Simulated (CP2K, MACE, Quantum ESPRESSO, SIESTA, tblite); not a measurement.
# Binding in twisted Ti2CO2 MXene bilayer, 38.21° (70 atoms), from plane waves to learned potentials

How much energy holds the two parts of twisted Ti2CO2 MXene bilayer, 38.21° (70 atoms) together at one geometry, and how far do cheaper bases, tight binding and learned potentials lie from plane waves?

Results are calculated, not measured.

## 1. The structure

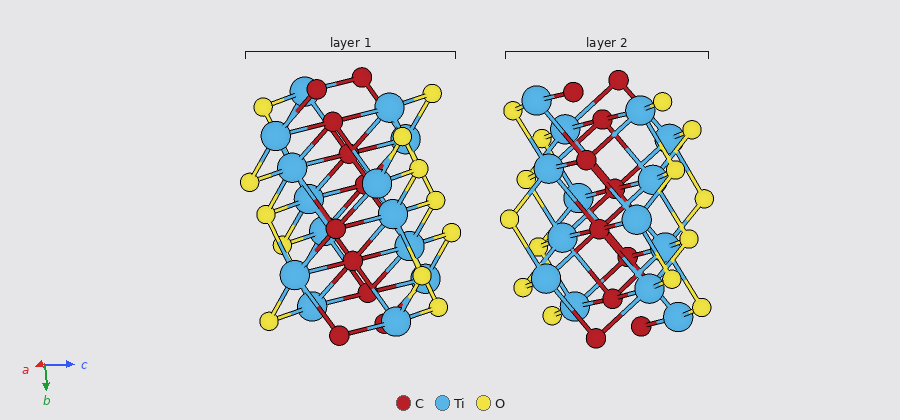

The cell (carbon red, titanium blue, oxygen yellow). Some periodic images of atoms are drawn too.

The cell holds 70 atoms (14 C, 28 Ti and 28 O), with edges of 8.02, 8.02 and 25.59 Å. Recipe: Ti2CO2 MXene (a = 3.03 Å) under Ti2CO2 MXene (a = 3.03 Å), bilayer, commensurate cell of 7 unit cells a layer, twist 38.21 deg; facing planes 2.71 Å apart; 14 Å of vacuum; layers as built, displaced by a Gaussian of 0.01 Å. Regions: layer 1, 35 atoms; layer 2, 35 atoms.

## 2. The reference input

Quantum ESPRESSO 7.5: Kohn-Sham DFT, PBE+D3(BJ), SSSP efficiency 1.3.0 pseudopotentials, plane waves. Its input, pw.in, for the unchanged cell:

```
&control
  calculation = 'scf'
  pseudo_dir = './pseudo'
  outdir = './tmp'
  disk_io = 'none'
  tprnfor = .true.
/
&system
  ibrav = 0
  nat = 70
  ntyp = 3
  ecutwfc = 60
  ecutrho = 480
  nosym = .true.
  occupations = 'smearing'
  smearing = 'fd'
  degauss = 0.003675
  vdw_corr = 'dft-d3'
  dftd3_version = 4
  dftd3_threebody = .false.
/
&electrons
  conv_thr = 3.5e-07
  electron_maxstep = 100
  mixing_beta = 0.2
  mixing_mode = 'local-TF'
  diagonalization = 'david'
/
ATOMIC_SPECIES
C 12.011 C.upf
Ti 47.867 Ti.upf
O 15.999 O.upf
CELL_PARAMETERS angstrom
8.01660 0.00000 0.00000
-4.00830 6.94258 0.00000
0.00000 0.00000 25.59000
ATOMIC_POSITIONS crystal
C 0.99938 0.99740 0.36049
Ti 0.19145 0.23786 0.41153
Ti 0.23580 0.04488 0.30870
O 0.23976 0.04898 0.44750
[... 64 atom lines left out ...]
O 0.95102 0.76169 0.72561
O 0.90682 0.52410 0.55272
K_POINTS gamma
```

```console
$ OMP_NUM_THREADS=1 mpirun -np 4 pw.x -in pw.in > output.txt
```

Wall time 9.8 min (4 MPI ranks of Arm Neoverse V1, shared host); peak memory 4.8 GiB; 39 min of CPU time.

It converged with an r.m.s. force component of 0.24 eV/Å.

## 3. Programs and settings

Every level solves the same cells as single points, and levels with atom-centred bases add cells with ghost atoms. CPU time is summed over a level's finished runs, on a host shared with the other runs, so it is rough; the force column is the median over cells of the r.m.s. difference of force components from the reference.

| level | basis or training data | k-points | runs finished | CPU time | peak memory (GiB) | force difference (meV/Å) |
| --- | --- | --- | --- | --- | --- | --- |
| QE, PBE+D3(BJ) | plane waves, SSSP efficiency, 60/480 Ry | Γ | 3 of 3 | 74 min | 4.8 | reference |
| CP2K double zeta, LDA | DZVP-MOLOPT-SR, GTH-PADE potentials, 800 Ry | Γ | 5 of 5 | - | - | 247 |
| tblite GFN1-xTB | tight binding with its own dispersion term | Γ | 3 of 3 | - | - | 496 |
| MACE MP-0b2 small | trained on PBE(+U) plane-wave data | - | 3 of 3 | - | - | 236 |
| MACE MPA-0 medium | trained on PBE(+U) plane-wave data | - | 3 of 3 | - | - | 180 |

The reference's own r.m.s. force component runs from 235 to 263 meV/Å over these cells.

## 4. Interaction energy

Whole cell less its two parts, each frozen at its place in the whole and solved in the same cell at the same level, so that each level's energy zero cancels. The face is 55.66 Å²; the nearest atoms of the two parts stand 2.79 Å apart. Counterpoise: each part solved again with the other's basis functions left in place, without its atoms.

```csv
level,interaction (eV),per area (meV/Å²),with counterpoise (meV/Å²),pairwise dispersion term (meV/Å²),the rest (meV/Å²),"net force on the upper part, outwards (eV/Å)"
"QE, PBE+D3(BJ)",-1.659,-29.8,-,-35.6,5.8,-0.01
"CP2K double zeta, LDA",-0.537,-9.7,-6.8,-,-,-0.05
tblite GFN1-xTB,-2.760,-49.6,-,-,-,-1.86
MACE MP-0b2 small,-0.365,-6.6,-,-,-,0.12
MACE MPA-0 medium,-1.941,-34.9,-,-,-,1.25
```

The rest is the uncorrected interaction less the dispersion term. Worked for the reference: -64920.8633 eV for the whole, less -32459.5850 and -32459.6189 eV for the parts, leaves -1.6594 eV; over 55.66 Å² that is -29.8 meV/Å², or -0.48 J/m².

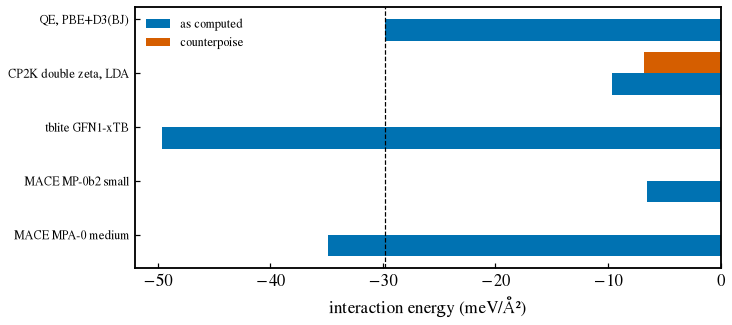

Interaction energy per area by level; the dashed line is the plane-wave reference.

## 5. Gaps

Highest filled to lowest empty Kohn-Sham level on the runs' k-points, in eV; a dash marks partly filled levels or a spacing under 0.15 eV.

| level | whole | lower part | upper part |
| --- | --- | --- | --- |
| QE, PBE+D3(BJ) | 0.50 | 0.53 | 0.57 |
| CP2K double zeta, LDA | 0.43 | 0.44 | 0.48 |

## 6. Outcome

With plane waves (PBE+D3(BJ)) the parts bind by 29.8 meV/Å² at this geometry: the dispersion term gives -35.6 and the rest 5.8 meV/Å². Other functionals: CP2K double zeta, LDA -9.7 (-6.8 with counterpoise) meV/Å². The learned potentials give -6.6 (MACE MP-0b2 small) and -34.9 (MACE MPA-0 medium) meV/Å². They carry no dispersion term, so the fair yardstick is the reference without it, 5.8 meV/Å². MACE MP-0b2 small and MACE MPA-0 medium lie over 10 meV/Å² from it.

tblite GFN1-xTB gives -49.6 meV/Å², 1.7 times the reference. The gap of the whole cell runs from 0.43 to 0.50 eV over the DFT levels.

Caveats: The parts are frozen, so their deformation isn't counted. Without counterpoise, atom-centred bases tend to overbind, since each part borrows the other's functions; counterpoise can overcorrect a small basis. The parts also feel their periodic images across the vacuum, and no dipole correction is made. No level relaxed the geometry, so these aren't equilibrium binding energies. The reference has no spin polarisation, so moments on Ti can't form in it, and no Hubbard term. The reference samples only Γ, in a cell whose shortest periodic width is 7 Å. The reference isn't exact: its cutoffs and mesh weren't converged further here. The learned potentials mimic data converged in k, so the sampling error of the reference's coarse mesh counts against them here, while programs on the same mesh share it. Where levels are smeared, the DFT runs use Fermi–Dirac occupations at 580 K (0.05 eV), and energies are free energies.

[Logs are printed without paths, hosts, clocks, repeated set-up lines and the standing remarks that a program may print on its own settings, such as how far it seeks lower states.]

[Hosts, paths, dates, database ids (printed as entryN), source tags and the programs' standing remarks are cut or masked in the printed files.]
